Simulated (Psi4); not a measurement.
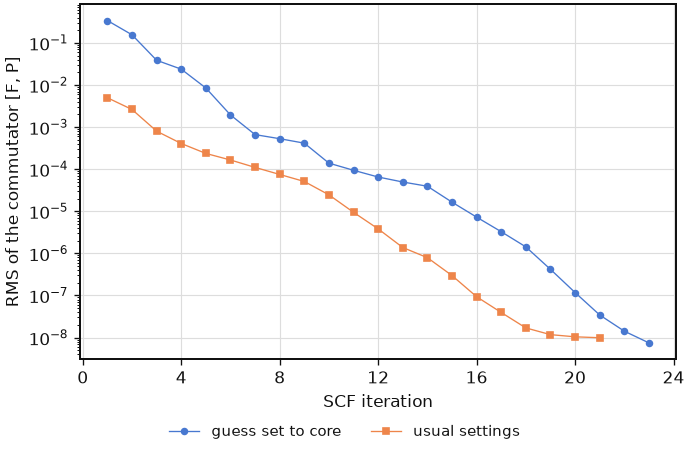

Two SCF runs that differ in one setting.
The run: C2HS (SMILES [CH]=C=S), multiplicity 2, by UHF CCSD(T), pcSseg-1 in Psi4 1.11.

Which runs converged, and in how many iterations?

“usual settings” converged in 21 iterations. “guess set to core” converged in 23 iterations. A core-Hamiltonian guess ignores the electrons' repulsion and starts much further from the solution. Both end at the same energy within 1 meV.
